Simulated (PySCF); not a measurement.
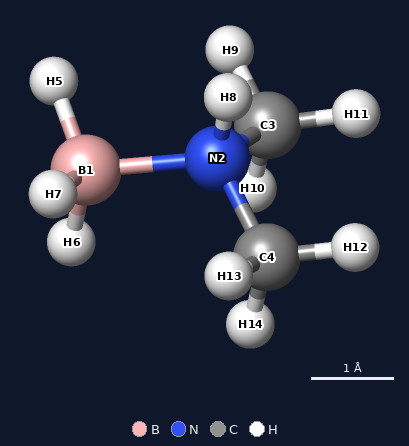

Figure 1. The input geometry of run 1 (ball-and-stick view, seen at a tilt; atoms are numbered from 1 in the order of the input). Bond lengths as drawn: B–H 1.23 Å, B–N 1.63 Å, C–H 1.10 Å, C–N 1.47 Å and H–N 1.02 Å.

**Two runs on C₂H₁₀BN**

System: C₂H₁₀BN, SMILES [BH3-][NH+](C)C.
Method of run 1: GIAO LDA/pcSseg-2 NMR shielding, non-relativistic, gas phase (PySCF 2.14.0).

The geometry comes from this level: PBE0-D3(BJ)/def2-SVP. Text and figures count atoms from 1; the logs count them from 0 in places.

### Input file, run 1
```
{"job": {"kind": "nmr", "xc": "LDA", "basis": "pcSseg-2", "pop": false}, "charge": 0, "multiplicity": 1}
B     -0.042938     1.430941    -0.639973
N      0.055021     0.053907     0.228547
C      1.208987    -0.760021    -0.167817
C     -1.197032    -0.709359     0.187521
H      1.020017     2.013765    -0.455385
H     -0.201389     1.076584    -1.804334
H     -1.006154     2.040521    -0.188624
H      0.203959     0.365313     1.189954
H      2.117447    -0.151552    -0.086167
H      1.082521    -1.049207    -1.219480
H      1.297403    -1.663118     0.456599
H     -1.132982    -1.619031     0.805432
H     -2.015149    -0.069540     0.538763
H     -1.398606    -0.985450    -0.855886
```

The first line tells a small driver script what to run in PySCF; the rest is the geometry in Å.

Command:
```bash
OMP_NUM_THREADS=1 python <driver script> task.json out
```

Hardware: 1 CPU thread, shared host.

### Output (run 1)
```
coarse grid: 10520 points
cycle   1  E = -160.2541047565  dE = -1.505e-03  |g| = 5.529e-01  |ddm| = 2.327e+00
cycle   2  E = -160.1727882090  dE =  8.132e-02  |g| = 7.462e-01  |ddm| = 1.338e+00
cycle   3  E = -160.3492291604  dE = -1.764e-01  |g| = 6.198e-02  |ddm| = 8.558e-01
cycle   4  E = -160.3499795737  dE = -7.504e-04  |g| = 3.736e-02  |ddm| = 7.485e-02
cycle   5  E = -160.3502703160  dE = -2.907e-04  |g| = 1.027e-02  |ddm| = 2.338e-02
cycle   6  E = -160.3502894785  dE = -1.916e-05  |g| = 2.396e-03  |ddm| = 7.513e-03
cycle   7  E = -160.3502908721  dE = -1.394e-06  |g| = 5.473e-04  |ddm| = 2.113e-03
final grid: 98336 points
cycle   8  E = -160.3531039636  dE = -1.479e-04  |g| = 5.174e-03  |ddm| = 7.254e-02
cycle   9  E = -160.3530967325  dE =  7.231e-06  |g| = 7.367e-03  |ddm| = 7.622e-03
cycle  10  E = -160.3531103594  dE = -1.363e-05  |g| = 5.803e-04  |ddm| = 4.741e-03
cycle  11  E = -160.3531104275  dE = -6.804e-08  |g| = 1.855e-04  |ddm| = 5.063e-04
cycle  12  E = -160.3531104352  dE = -7.740e-09  |g| = 6.698e-05  |ddm| = 1.605e-04
cycle  13  E = -160.3531104360  dE = -8.184e-10  |g| = 2.032e-05  |ddm| = 4.506e-05
converged SCF energy = -160.3531104360

GIAO shielding tensors (ppm)
atom      isotropic    diamagn.    paramagn.     s11        s22        s33       span
  0 B      109.160     187.752     -78.592     86.627     93.111    147.742     61.115
  1 N      202.967     310.820    -107.853    190.779    196.156    221.965     31.187
  2 C      131.044     243.416    -112.371     98.820    111.806    182.507     83.687
  3 C      130.990     243.542    -112.552     98.452    112.067    182.452     84.000
  4 H       28.503      29.750      -1.247     26.001     26.320     33.190      7.188
  5 H       28.730      29.605      -0.874     25.971     27.338     32.882      6.911
  6 H       28.513      29.749      -1.235     25.997     26.344     33.199      7.202
  7 H       27.398      31.803      -4.405     22.698     22.875     36.621     13.923
  8 H       27.820      29.131      -1.311     23.847     26.307     33.305      9.458
  9 H       28.396      29.481      -1.085     25.930     26.854     32.405      6.474
 10 H       28.503      29.459      -0.956     24.515     25.974     35.021     10.506
 11 H       28.507      29.517      -1.009     24.519     25.992     35.011     10.492
 12 H       27.828      29.205      -1.377     23.865     26.288     33.331      9.466
 13 H       28.391      29.527      -1.136     25.904     26.860     32.409      6.505
```

Run 2 used a changed input.

### The two runs side by side

| quantity | run 1 | run 2 |
| --- | --- | --- |
| outcome | converged | converged |
| total energy (hartree) | −160.353110 | −160.729963 |
| HOMO (eV) | −6.39 | −11.05 |
| LUMO (eV) | −0.86 | 2.16 |
| dipole moment (D) | 5.09 | 5.33 |
| shielding of B1 (ppm) | 109.2 | 125.5 |
| shielding of N2 (ppm) | 203.0 | 228.3 |
| shielding of C3 (ppm) | 131.0 | 149.5 |
| shielding of C4 (ppm) | 131.0 | 149.4 |
| shielding of H5 (ppm) | 28.5 | 29.8 |
| shielding of H7 (ppm) | 28.5 | 29.8 |
| shielding of H8 (ppm) | 27.4 | 29.4 |
| SCF iterations | 13 | 10 |
| basis functions | 284 | 284 |
| wall time (shared host) | 33 s | 16 s |

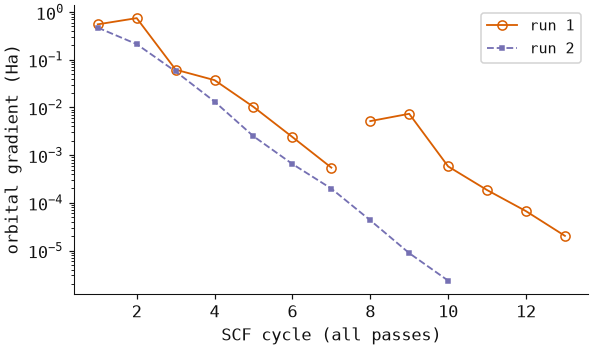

Figure 2. Convergence of the two runs: orbital gradient against the SCF cycle. A break in a curve parts two SCF passes (coarse and final grid). Run 1 takes 13 cycles in all, and run 2 takes 10.

Which change of the input explains these differences?

The change (lines with − go, lines with + come):
```diff
-"xc": "LDA"
+"xc": "HF"
```

The total energies belong to different methods, so their difference says nothing on which is more stable or more accurate. The HOMO goes from −6.39 to −11.05 eV. The LUMO goes from −0.86 to 2.16 eV. The dipole moment goes from 5.09 to 5.33 D. Of all shieldings, the largest change is that of N2, by +25.3 ppm. The method changes from LDA to HF. Exact exchange removes part of the self-interaction error of semilocal functionals, which pushes filled and empty levels apart. The SCF takes 10 iterations against 13.

### Output (run 2)
```
final grid: 98336 points
cycle   1  E = -160.6558612272  dE =  4.575e-01  |g| = 4.713e-01  |ddm| = 2.144e+00
cycle   2  E = -160.7191448370  dE = -6.328e-02  |g| = 2.125e-01  |ddm| = 4.953e-01
cycle   3  E = -160.7289355362  dE = -9.791e-03  |g| = 5.676e-02  |ddm| = 1.487e-01
cycle   4  E = -160.7299159272  dE = -9.804e-04  |g| = 1.326e-02  |ddm| = 5.706e-02
cycle   5  E = -160.7299597243  dE = -4.380e-05  |g| = 2.488e-03  |ddm| = 1.014e-02
cycle   6  E = -160.7299625689  dE = -2.845e-06  |g| = 6.519e-04  |ddm| = 4.143e-03
cycle   7  E = -160.7299627827  dE = -2.138e-07  |g| = 1.989e-04  |ddm| = 1.165e-03
cycle   8  E = -160.7299628073  dE = -2.459e-08  |g| = 4.306e-05  |ddm| = 4.129e-04
cycle   9  E = -160.7299628083  dE = -1.073e-09  |g| = 8.824e-06  |ddm| = 7.898e-05
cycle  10  E = -160.7299628084  dE = -4.212e-11  |g| = 2.339e-06  |ddm| = 1.571e-05
converged SCF energy = -160.7299628084

GIAO shielding tensors (ppm)
atom      isotropic    diamagn.    paramagn.     s11        s22        s33       span
  0 B      125.461     183.263     -57.803    109.361    114.198    152.823     43.463
  1 N      228.280     314.663     -86.383    214.328    218.458    252.054     37.726
  2 C      149.483     239.183     -89.700    125.208    134.666    188.574     63.366
  3 C      149.434     239.334     -89.900    124.886    134.894    188.523     63.637
  4 H       29.814      30.485      -0.671     26.926     28.040     34.477      7.551
  5 H       30.015      30.600      -0.585     27.902     27.954     34.190      6.288
  6 H       29.820      30.498      -0.678     26.912     28.073     34.474      7.562
  7 H       29.412      33.149      -3.737     23.630     24.828     39.776     16.146
  8 H       28.870      29.139      -0.268     24.387     27.145     35.079     10.693
  9 H       29.347      29.941      -0.594     26.072     27.542     34.426      8.354
 10 H       29.582      29.604      -0.022     25.265     27.194     36.287     11.022
 11 H       29.585      29.673      -0.089     25.263     27.219     36.272     11.009
 12 H       28.877      29.243      -0.366     24.402     27.124     35.105     10.703
 13 H       29.340      30.000      -0.660     26.052     27.545     34.424      8.372
```

Hardware for the timed runs behind this: one thread of Arm Neoverse V2. The machines were shared with other jobs.
